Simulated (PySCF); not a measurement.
# Solver options tried on AsSe

Aim: find out which solver settings change the answer for AsSe.

Method: each script names its method and basis; program: PySCF 2.14.0.

1 further run of the same task is left out (it didn't finish).

## Step 1: The system as given

AsSe: 2 atoms, charge 0, spin multiplicity 2.

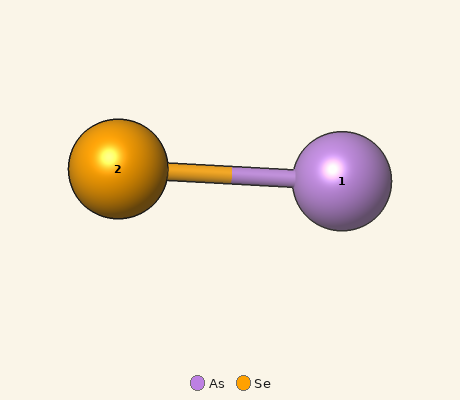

The starting geometry (arsenic purple, selenium orange); atoms are numbered from 1 in the order of the file.

## Step 2: The run that the others are compared with

Contents of input.py:

```python
from pyscf import gto, scf
from pyscf.geomopt.geometric_solver import optimize

mol = gto.M(
    atom='As 0 0 0; Se 0 0 2.405',
    basis='sbkjc',
    ecp={'As': 'sbkjc', 'Se': 'sbkjc'},
    charge=0,
    spin=1,
    verbose=4,
)
mf = scf.ROHF(mol)
mf = mf.density_fit(auxbasis='def2-universal-jkfit')
mf.kernel()
mol_eq = optimize(mf, maxsteps=30)
print('optimised geometry (angstrom)')
print(mol_eq.tostring('raw'))
print('orbital energies (hartree):', mf.mo_energy[..., max(0, mol.nelec[1]-3):mol.nelec[0]+3].round(4))
```

Command:

```console
$ OMP_NUM_THREADS=1 python input.py
```

The log of this run is left out.

Base result: at the starting geometry E(SCF) = -15.149787 Eh, 14 cycles, optimised bond 2.205 Å in 3 steps; the optimisation lowers the energy by 0.343 eV.

## Step 3: Convergence threshold 1e-16 hartree

Run 1 changes convergence threshold: default → 1e-16 hartree.

Edit input.py of step 2 so:

```diff
@@ -13,2 +13,3 @@
 mf = mf.density_fit(auxbasis='def2-universal-jkfit')
+mf.conv_tol = 1e-16
 mf.kernel()
```

Command:

```console
$ OMP_NUM_THREADS=1 python input.py
```

Log:

```text
PySCF version 2.14.0

[INPUT] verbose = 4
[INPUT] num. atoms = 2
[INPUT] num. electrons = 11
[INPUT] charge = 0
[INPUT] spin (= nelec alpha-beta = 2S) = 1
[INPUT] symmetry False subgroup None
[INPUT] Mole.unit = angstrom
[INPUT] Symbol           X                Y                Z      unit          X                Y                Z       unit  Magmom
[INPUT]  1 As     0.000000000000   0.000000000000   0.000000000000 AA    0.000000000000   0.000000000000   0.000000000000 Bohr   0.0
[INPUT]  2 Se     0.000000000000   0.000000000000   2.405000000000 AA    0.000000000000   0.000000000000   4.544791329579 Bohr   0.0

nuclear repulsion = 6.60096312997921
number of shells = 8
number of NR pGTOs = 40
number of NR cGTOs = 16
basis = sbkjc
ecp = {'As': 'sbkjc', 'Se': 'sbkjc'}

******** <class 'pyscf.df.df_jk.DFROHF'> ********
method = DFROHF
initial guess = minao
damping factor = 0
level_shift factor = 0
DIIS = <class 'pyscf.scf.diis.CDIIS'>
diis_start_cycle = 1
diis_space = 8
diis_damp = 0
SCF conv_tol = 1e-16
SCF conv_tol_grad = None
SCF max_cycles = 50
direct_scf = False
num. doubly occ = 5  num. singly occ = 1
Set gradient conv threshold to 1e-08
******** <class 'pyscf.df.df.DF'> ********
auxbasis = def2-universal-jkfit
init E= -14.4279040859025

WARN: HOMO -0.0544578815721348 >= LUMO -0.0544578815721341

cycle= 1 E= -15.0964651970115  delta_E= -0.669  |g|= 0.264  |ddm|= 1.71
  HOMO = -0.218095122707271  LUMO = -0.0993847773678583  gap/eV = 3.23027
cycle= 2 E= -15.0353683648747  delta_E= 0.0611  |g|= 0.446  |ddm|= 0.808
  HOMO = -0.19780447692703  LUMO = -0.0742433912032762  gap/eV = 3.36227
cycle= 3 E= -15.1454834428285  delta_E= -0.11  |g|= 0.0204  |ddm|= 0.457
  HOMO = -0.175603645144573  LUMO = -0.0593221757888963  gap/eV = 3.16418
cycle= 4 E= -15.1466208840368  delta_E= -0.00114  |g|= 0.0207  |ddm|= 0.0603
  HOMO = -0.175717647854186  LUMO = -0.0596951675941603  gap/eV = 3.15713
cycle= 5 E= -15.1479705438496  delta_E= -0.00135  |g|= 0.019  |ddm|= 0.0745
  HOMO = -0.178319107450187  LUMO = -0.0612691934230886  gap/eV = 3.18509
cycle= 6 E= -15.1496289172738  delta_E= -0.00166  |g|= 0.00519  |ddm|= 0.141
  HOMO = -0.179070933775215  LUMO = -0.0599602703982524  gap/eV = 3.24117
cycle= 7 E= -15.1492763149663  delta_E= 0.000353  |g|= 0.00828  |ddm|= 0.0608
  HOMO = -0.178639362158297  LUMO = -0.060163877021508  gap/eV = 3.22388
cycle= 8 E= -15.1495907707391  delta_E= -0.000314  |g|= 0.00523  |ddm|= 0.0346
  HOMO = -0.178629413634275  LUMO = -0.060520615067421  gap/eV = 3.21390
cycle= 9 E= -15.1497802164817  delta_E= -0.000189  |g|= 0.00136  |ddm|= 0.0455
  HOMO = -0.177933015984006  LUMO = -0.060533408193684  gap/eV = 3.19461
cycle= 10 E= -15.1497865946636  delta_E= -6.38e-06  |g|= 0.000234  |ddm|= 0.00727
  HOMO = -0.177816677408165  LUMO = -0.0605568116348043  gap/eV = 3.19080
cycle= 11 E= -15.1497869034913  delta_E= -3.09e-07  |g|= 5.03e-05  |ddm|= 0.00243
  HOMO = -0.17781988572256  LUMO = -0.0605529826383024  gap/eV = 3.19099
cycle= 12 E= -15.149786914603  delta_E= -1.11e-08  |g|= 1.71e-05  |ddm|= 0.000509
  HOMO = -0.177820687996302  LUMO = -0.0605522561870335  gap/eV = 3.19104
cycle= 13 E= -15.1497869156225  delta_E= -1.02e-09  |g|= 5.35e-06  |ddm|= 0.000155
  HOMO = -0.177821097588854  LUMO = -0.0605523835944208  gap/eV = 3.19104
cycle= 14 E= -15.1497869157307  delta_E= -1.08e-10  |g|= 1.79e-07  |ddm|= 3.52e-05
  HOMO = -0.177821136338622  LUMO = -0.0605524123763521  gap/eV = 3.19104
cycle= 15 E= -15.1497869157309  delta_E= -1.28e-13  |g|= 6.08e-08  |ddm|= 1.8e-06
  HOMO = -0.17782113377565  LUMO = -0.0605524119541629  gap/eV = 3.19104
cycle= 16 E= -15.1497869157309  delta_E= -1.42e-14  |g|= 1.02e-08  |ddm|= 4.84e-07
  HOMO = -0.177821134409949  LUMO = -0.0605524125978805  gap/eV = 3.19104
cycle= 17 E= -15.1497869157309  delta_E= 7.11e-15  |g|= 7.64e-09  |ddm|= 5.36e-08
  HOMO = -0.177821134324957  LUMO = -0.0605524123597373  gap/eV = 3.19104
cycle= 18 E= -15.1497869157309  delta_E= -1.78e-14  |g|= 8.28e-09  |ddm|= 5.9e-09
  HOMO = -0.177821134592958  LUMO = -0.0605524126672129  gap/eV = 3.19104
cycle= 19 E= -15.1497869157309  delta_E= 3.55e-15  |g|= 8.45e-09  |ddm|= 1.19e-08
  HOMO = -0.177821134528613  LUMO = -0.0605524126831197  gap/eV = 3.19104
cycle= 20 E= -15.1497869157309  delta_E= -3.55e-15  |g|= 8.1e-09  |ddm|= 2.31e-09
  HOMO = -0.177821134488548  LUMO = -0.0605524127165433  gap/eV = 3.19104
cycle= 21 E= -15.1497869157309  delta_E= -3.55e-15  |g|= 7.66e-09  |ddm|= 5.69e-09
  HOMO = -0.177821133246781  LUMO = -0.0605524126025515  gap/eV = 3.19104
cycle= 22 E= -15.1497869157309  delta_E=    0  |g|= 4.69e-09  |ddm|= 1.67e-08
  HOMO = -0.177821133626895  LUMO = -0.060552412850446  gap/eV = 3.19104
Extra cycle  E= -15.1497869157309  delta_E= 7.11e-15  |g|= 4.02e-09  |ddm|= 1.19e-08
converged SCF energy = -15.1497869157309
Create scanner for <class 'pyscf.df.grad.rohf.Gradients'>
Create scanner for <class 'pyscf.df.df_jk.DFROHF'>
input.py

Current date and time:

#|     Arguments passed to driver run_optimizer():      |#
logIni                    <dir>
maxiter                   30
----------------------------------------------------------
Custom engine selected.
Bonds will be generated from interatomic distances less than 1.20 times sum of covalent radii
6 internal coordinates being used (instead of 6 Cartesians)
Internal coordinate system (atoms numbered from 1):
Distance 1-2
Translation-X 1-2
Translation-Y 1-2
Translation-Z 1-2
Rotation-A 1-2
Rotation-B 1-2
Rotation-C 1-2
> ===== Optimization Info: ====
> Job type: Energy minimization
> Maximum number of optimization cycles: 30
> Initial / maximum trust radius (Angstrom): 0.100 / 0.300
> Convergence Criteria:
> Will converge when all 5 criteria are reached:
>  |Delta-E| < 1.00e-06
>  RMS-Grad  < 3.00e-04
>  Max-Grad  < 4.50e-04
>  RMS-Disp  < 1.20e-03
>  Max-Disp  < 1.80e-03
> === End Optimization Info ===

Geometry optimization cycle 1
Cartesian coordinates (Angstrom)
 Atom        New coordinates             dX        dY        dZ
  As   0.000000   0.000000   0.000000    0.000000  0.000000  0.000000
  Se   0.000000   0.000000   2.405000    0.000000  0.000000 -0.000000

WARN: Mole.unit (angstrom) is changed to Bohr

New geometry
   1 As     0.000000000000   0.000000000000   0.000000000000 AA    0.000000000000   0.000000000000   0.000000000000 Bohr
   2 Se     0.000000000000   0.000000000000   2.405000000000 AA    0.000000000000   0.000000000000   4.544791329579 Bohr

******** <class 'pyscf.scf.hf.DFROHF_Scanner'> ********
method = DFROHF_Scanner
initial guess = minao
damping factor = 0
level_shift factor = 0
DIIS = <class 'pyscf.scf.diis.CDIIS'>
diis_start_cycle = 1
diis_space = 8
diis_damp = 0
SCF conv_tol = 1e-16
SCF conv_tol_grad = None
SCF max_cycles = 50
direct_scf = False
num. doubly occ = 5  num. singly occ = 1
Set gradient conv threshold to 1e-08
******** <class 'pyscf.df.df.DF'> ********
auxbasis = def2-universal-jkfit
init E= -15.1497869157309
  HOMO = -0.177821132984686  LUMO = -0.0605524127455035  gap/eV = 3.19104
cycle= 1 E= -15.1497869157309  delta_E=    0  |g|= 3.15e-09  |ddm|= 1.03e-08
  HOMO = -0.177821133532045  LUMO = -0.0605524129063607  gap/eV = 3.19104
Extra cycle  E= -15.1497869157309  delta_E= 7.11e-15  |g|= 3.32e-09  |ddm|= 7.53e-09
converged SCF energy = -15.1497869157309

******** <class 'pyscf.grad.rhf.Gradients_Scanner'> for <class 'pyscf.scf.hf.DFROHF_Scanner'> ********
unit = Eh/Bohr
--------------- DFROHF_Scanner gradients ---------------
         x                y                z
0 As     0.0000000000    -0.0000000000    -0.0581003819
1 Se    -0.0000000000    -0.0000000000     0.0581003819
----------------------------------------------
cycle 1: E = -15.1497869157  dE = -15.1498  norm(grad) = 0.0821663
Step    0 : Gradient = 5.810e-02/5.810e-02 (rms/max) Energy = -15.1497869157
Hessian Eigenvalues: 5.00000e-02 5.00000e-02 5.00000e-02 ... 5.00000e-02 5.00000e-02 1.14125e-01

Geometry optimization cycle 2
Cartesian coordinates (Angstrom)
 Atom        New coordinates             dX        dY        dZ
  As  -0.000000   0.000000   0.100000   -0.000000  0.000000  0.100000
  Se   0.000000   0.000000   2.305000    0.000000  0.000000 -0.100000
New geometry
   1 As    -0.000000000000   0.000000000000   0.100000000003 AA   -0.000000000000   0.000000000000   0.188972612463 Bohr
   2 Se     0.000000000000   0.000000000000   2.304999999997 AA    0.000000000000   0.000000000000   4.355818717116 Bohr

******** <class 'pyscf.scf.hf.DFROHF_Scanner'> ********
method = DFROHF_Scanner
initial guess = minao
damping factor = 0
level_shift factor = 0
DIIS = <class 'pyscf.scf.diis.CDIIS'>
diis_start_cycle = 1
diis_space = 8
diis_damp = 0
SCF conv_tol = 1e-16
SCF conv_tol_grad = None
SCF max_cycles = 50
direct_scf = False
num. doubly occ = 5  num. singly occ = 1
Set gradient conv threshold to 1e-08
******** <class 'pyscf.df.df.DF'> ********
auxbasis = def2-universal-jkfit
init E= -15.2274876192348
  HOMO = -0.150695563739881  LUMO = -0.023403957402807  gap/eV = 3.46378
cycle= 1 E= -15.1611810365777  delta_E= 0.0663  |g|= 0.037  |ddm|= 0.171
  HOMO = -0.165690206387243  LUMO = -0.0468173126583497  gap/eV = 3.23470
cycle= 2 E= -15.1621636243042  delta_E= -0.000983  |g|= 0.00788  |ddm|= 0.0783
  HOMO = -0.162067500874365  LUMO = -0.0430563238012439  gap/eV = 3.23846
cycle= 3 E= -15.1622805575003  delta_E= -0.000117  |g|= 0.00895  |ddm|= 0.0247
  HOMO = -0.16059501495412  LUMO = -0.0425993318895636  gap/eV = 3.21083
cycle= 4 E= -15.1623307738732  delta_E= -5.02e-05  |g|= 0.00339  |ddm|= 0.0104
  HOMO = -0.160515682900113  LUMO = -0.0430265845264201  gap/eV = 3.19704
cycle= 5 E= -15.1623689356451  delta_E= -3.82e-05  |g|= 0.0014  |ddm|= 0.0174
  HOMO = -0.160196519667572  LUMO = -0.0429620647392921  gap/eV = 3.19011
cycle= 6 E= -15.1623742802204  delta_E= -5.34e-06  |g|= 0.000372  |ddm|= 0.00671
  HOMO = -0.160152939060446  LUMO = -0.0429497510300429  gap/eV = 3.18926
cycle= 7 E= -15.1623751383525  delta_E= -8.58e-07  |g|= 0.000138  |ddm|= 0.00279
  HOMO = -0.160161143558969  LUMO = -0.0429588678730682  gap/eV = 3.18924
cycle= 8 E= -15.1623752192113  delta_E= -8.09e-08  |g|= 1.16e-05  |ddm|= 0.00108
  HOMO = -0.160159509370183  LUMO = -0.0429554530777697  gap/eV = 3.18928
cycle= 9 E= -15.1623752199937  delta_E= -7.82e-10  |g|= 1.19e-06  |ddm|= 0.000118
  HOMO = -0.160159242521251  LUMO = -0.0429552978623798  gap/eV = 3.18928
cycle= 10 E= -15.1623752199986  delta_E= -4.89e-12  |g|= 1.49e-07  |ddm|= 7.84e-06
  HOMO = -0.1601592738752  LUMO = -0.0429553191807907  gap/eV = 3.18928
cycle= 11 E= -15.1623752199986  delta_E= -6.04e-14  |g|= 1.73e-08  |ddm|= 7.13e-07
  HOMO = -0.160159272762303  LUMO = -0.0429553162496438  gap/eV = 3.18928
cycle= 12 E= -15.1623752199986  delta_E= 7.11e-15  |g|= 8.68e-09  |ddm|= 4.3e-08
  HOMO = -0.160159276208892  LUMO = -0.0429553152068146  gap/eV = 3.18928
cycle= 13 E= -15.1623752199986  delta_E= 3.55e-15  |g|= 1.69e-08  |ddm|= 6.32e-08
  HOMO = -0.160159273505941  LUMO = -0.0429553142015762  gap/eV = 3.18928
cycle= 14 E= -15.1623752199986  delta_E= 3.55e-15  |g|= 8.49e-09  |ddm|= 3.18e-08
  HOMO = -0.1601592728544  LUMO = -0.0429553139156847  gap/eV = 3.18928
cycle= 15 E= -15.1623752199986  delta_E= -1.07e-14  |g|= 3.23e-09  |ddm|= 3.55e-08
  HOMO = -0.160159272731834  LUMO = -0.0429553139557217  gap/eV = 3.18928
cycle= 16 E= -15.1623752199986  delta_E= 7.11e-15  |g|= 2.06e-09  |ddm|= 7.25e-09
  HOMO = -0.160159272733302  LUMO = -0.0429553140101898  gap/eV = 3.18928
cycle= 17 E= -15.1623752199986  delta_E= 7.11e-15  |g|= 1.69e-09  |ddm|= 2.06e-09
  HOMO = -0.160159272706169  LUMO = -0.0429553139358781  gap/eV = 3.18928
cycle= 18 E= -15.1623752199986  delta_E= -3.55e-15  |g|= 2.18e-09  |ddm|= 2.04e-08
  HOMO = -0.160159272678781  LUMO = -0.0429553140122501  gap/eV = 3.18928
cycle= 19 E= -15.1623752199986  delta_E=    0  |g|= 2.08e-09  |ddm|= 5.74e-09
  HOMO = -0.160159272843187  LUMO = -0.0429553141406107  gap/eV = 3.18928
Extra cycle  E= -15.1623752199986  delta_E= -1.42e-14  |g|= 1.4e-09  |ddm|= 6.58e-09
converged SCF energy = -15.1623752199986

******** <class 'pyscf.grad.rhf.Gradients_Scanner'> for <class 'pyscf.scf.hf.DFROHF_Scanner'> ********
unit = Eh/Bohr
--------------- DFROHF_Scanner gradients ---------------
         x                y                z
0 As     0.0000000000    -0.0000000000    -0.0000841045
1 Se     0.0000000000     0.0000000000     0.0000841045
----------------------------------------------
cycle 2: E = -15.16237522  dE = -0.0125883  norm(grad) = 0.000118942
Step    1 : Displace = 1.000e-01/1.000e-01 (rms/max) Trust = 1.000e-01 (=) Grad = 8.410e-05/8.410e-05 (rms/max) E (change) = -15.1623752200 (-1.259e-02) Quality = 0.912
Hessian Eigenvalues: 5.00000e-02 5.00000e-02 5.00000e-02 ... 5.00000e-02 5.00000e-02 1.53504e-01

Geometry optimization cycle 3
Cartesian coordinates (Angstrom)
 Atom        New coordinates             dX        dY        dZ
  As  -0.000000   0.000000   0.100145   -0.000000  0.000000  0.000145
  Se  -0.000000  -0.000000   2.304855   -0.000000 -0.000000 -0.000145
New geometry
   1 As    -0.000000000000   0.000000000000   0.100144966997 AA   -0.000000000000   0.000000000000   0.189246560378 Bohr
   2 Se    -0.000000000000  -0.000000000000   2.304855033003 AA   -0.000000000000  -0.000000000000   4.355544769201 Bohr

******** <class 'pyscf.scf.hf.DFROHF_Scanner'> ********
method = DFROHF_Scanner
initial guess = minao
damping factor = 0
level_shift factor = 0
DIIS = <class 'pyscf.scf.diis.CDIIS'>
diis_start_cycle = 1
diis_space = 8
diis_damp = 0
SCF conv_tol = 1e-16
SCF conv_tol_grad = None
SCF max_cycles = 50
direct_scf = False
num. doubly occ = 5  num. singly occ = 1
Set gradient conv threshold to 1e-08
******** <class 'pyscf.df.df.DF'> ********
auxbasis = def2-universal-jkfit
init E= -15.1624711893966
  HOMO = -0.160125834746913  LUMO = -0.0429030426686006  gap/eV = 3.18979
cycle= 1 E= -15.1623752288528  delta_E= 9.6e-05  |g|= 5.88e-05  |ddm|= 0.000301
  HOMO = -0.160137707870902  LUMO = -0.0429332545037359  gap/eV = 3.18930
cycle= 2 E= -15.1623752310038  delta_E= -2.15e-09  |g|= 1.73e-05  |ddm|= 0.000122
  HOMO = -0.160134749455915  LUMO = -0.0429286586231193  gap/eV = 3.18934
cycle= 3 E= -15.1623752313589  delta_E= -3.55e-10  |g|= 1.82e-05  |ddm|= 4.55e-05
  HOMO = -0.160131449557332  LUMO = -0.0429272671959507  gap/eV = 3.18929
cycle= 4 E= -15.1623752315671  delta_E= -2.08e-10  |g|= 6.6e-06  |ddm|= 2.06e-05
  HOMO = -0.160131162522682  LUMO = -0.0429278124561447  gap/eV = 3.18927
cycle= 5 E= -15.162375231707  delta_E= -1.4e-10  |g|= 2.77e-06  |ddm|= 3.11e-05
  HOMO = -0.16013047227568  LUMO = -0.0429276760874446  gap/eV = 3.18925
cycle= 6 E= -15.1623752317348  delta_E= -2.78e-11  |g|= 8.95e-07  |ddm|= 1.53e-05
  HOMO = -0.160130424609894  LUMO = -0.0429276566173381  gap/eV = 3.18925
cycle= 7 E= -15.1623752317395  delta_E= -4.76e-12  |g|= 1.87e-07  |ddm|= 7.4e-06
  HOMO = -0.160130437592732  LUMO = -0.0429276669766487  gap/eV = 3.18925
cycle= 8 E= -15.1623752317397  delta_E= -1.99e-13  |g|= 5.16e-08  |ddm|= 1.42e-06
  HOMO = -0.160130440794313  LUMO = -0.042927669463157  gap/eV = 3.18925
cycle= 9 E= -15.1623752317397  delta_E= -3.55e-15  |g|= 7.83e-09  |ddm|= 4.04e-07
  HOMO = -0.160130436339151  LUMO = -0.0429276660735871  gap/eV = 3.18925
cycle= 10 E= -15.1623752317397  delta_E= -7.11e-15  |g|= 9.36e-09  |ddm|= 2.28e-08
  HOMO = -0.160130437868845  LUMO = -0.0429276673384619  gap/eV = 3.18925
cycle= 11 E= -15.1623752317397  delta_E= -7.11e-15  |g|= 7.56e-09  |ddm|= 1.23e-08
  HOMO = -0.160130438004535  LUMO = -0.0429276672929026  gap/eV = 3.18925
cycle= 12 E= -15.1623752317397  delta_E= 7.11e-15  |g|= 2.09e-09  |ddm|= 3.77e-08
  HOMO = -0.160130437635297  LUMO = -0.0429276671441713  gap/eV = 3.18925
cycle= 13 E= -15.1623752317397  delta_E= 7.11e-15  |g|= 1.49e-09  |ddm|= 9.15e-09
  HOMO = -0.160130437558742  LUMO = -0.04292766700891  gap/eV = 3.18925
cycle= 14 E= -15.1623752317397  delta_E= -7.11e-15  |g|= 1.78e-09  |ddm|= 7.82e-09
  HOMO = -0.160130437781019  LUMO = -0.0429276671477434  gap/eV = 3.18925
cycle= 15 E= -15.1623752317397  delta_E= 3.55e-15  |g|= 2.07e-09  |ddm|= 1.35e-08
  HOMO = -0.160130438196178  LUMO = -0.0429276673220149  gap/eV = 3.18925
cycle= 16 E= -15.1623752317397  delta_E=    0  |g|= 4.82e-09  |ddm|= 5.45e-08
  HOMO = -0.160130437980775  LUMO = -0.0429276670846496  gap/eV = 3.18925
Extra cycle  E= -15.1623752317397  delta_E= -7.11e-15  |g|= 3.36e-09  |ddm|= 1.52e-08
converged SCF energy = -15.1623752317397

******** <class 'pyscf.grad.rhf.Gradients_Scanner'> for <class 'pyscf.scf.hf.DFROHF_Scanner'> ********
unit = Eh/Bohr
--------------- DFROHF_Scanner gradients ---------------
         x                y                z
0 As     0.0000000000     0.0000000000     0.0000412714
1 Se     0.0000000000     0.0000000000    -0.0000412714
----------------------------------------------
cycle 3: E = -15.1623752317  dE = -1.17411e-08  norm(grad) = 5.83666e-05
Step    2 : Displace = 1.450e-04/1.450e-04 (rms/max) Trust = 1.414e-01 (+) Grad = 4.127e-05/4.127e-05 (rms/max) E (change) = -15.1623752317 (-1.174e-08) Quality = 0.510
Hessian Eigenvalues: 5.00000e-02 5.00000e-02 5.00000e-02 ... 5.00000e-02 5.00000e-02 1.53504e-01
Converged! =D

    #| If this code has benefited your research, please support us by citing: |#
    #| Wang, L.-P.; Song, C.C. (2016) "Geometry optimization made simple with |#
    #| translation and rotation coordinates", J. Chem, Phys. 144, 214108.     |#
    #|                                     |#
optimised geometry (angstrom)
As         -0.00000000        0.00000000        0.10014497
Se         -0.00000000       -0.00000000        2.30485503
orbital energies (hartree): [-0.4011 -0.3684 -0.3473 -0.1778 -0.0606  0.0528  0.2787]
```

Wall time 2.4 s (1 thread of Arm Neoverse V1, shared host).

This run: at the starting geometry E(SCF) = -15.149787 Eh (no change), 22 cycles, optimised bond 2.205 Å in 3 steps; the optimisation lowers the energy by 0.343 eV.

Relaxation path:

```csv
step,energy from step 1 (hartree)
1,0.000000
2,-0.012588
3,-0.012588
```

The bond:

```csv
bond,before (Å),after (Å),change (Å)
As1–Se2,2.405,2.205,-0.200
```

(Part 1 of 2 ends here.)
